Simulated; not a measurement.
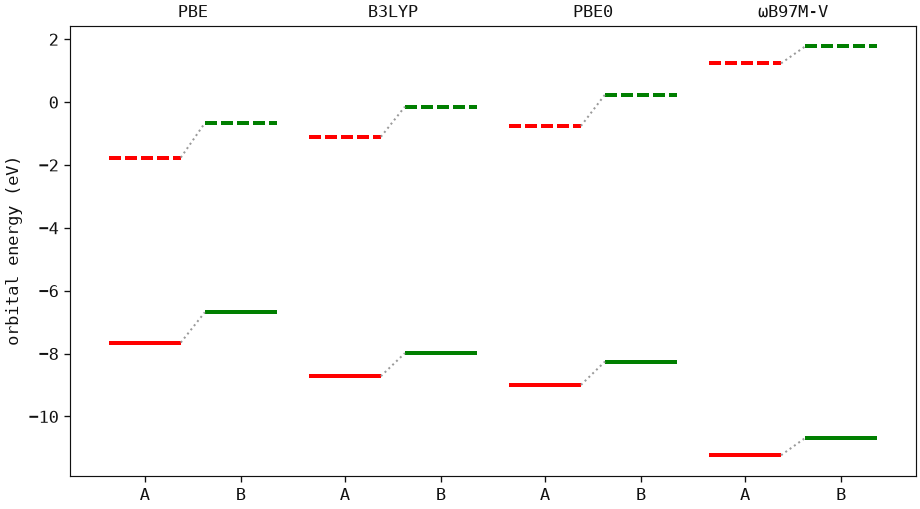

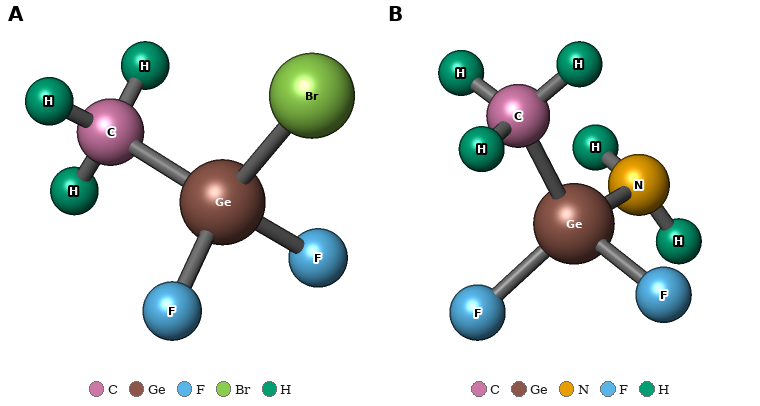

One change: A, CH₃BrF₂Ge (SMILES [CH3][Ge]([F])([F])[Br]), becomes B, CH₅F₂GeN (SMILES [CH3][Ge]([NH2])([F])[F]). Br on Ge is replaced by NH₂. HOMO (solid) and LUMO (dashed) computed in def2-TZVPP at PBE0-D4/def2-TZVP geometries, both minima by their frequencies, gas phase. Empty levels above zero depend strongly on the basis.

### What does the change do to HOMO and LUMO?

PBE: the HOMO rises by 0.96 eV, the LUMO rises by 1.10 eV, and the separation goes from 5.89 to 6.02 eV. B3LYP: the HOMO rises by 0.73 eV, the LUMO rises by 0.96 eV, and the separation goes from 7.61 to 7.84 eV. PBE0: the HOMO rises by 0.74 eV, the LUMO rises by 1.00 eV, and the separation goes from 8.24 to 8.49 eV. ωB97M-V: the HOMO rises by 0.55 eV, the LUMO rises by 0.54 eV, and the separation goes from 12.47 to 12.46 eV.

### Do the functionals agree on the effect?

They agree on the direction for both levels; the HOMO shift lies between 0.55 and 0.96 eV and the LUMO shift between 0.54 and 1.10 eV, while the separations themselves differ by up to 6.6 eV between functionals.
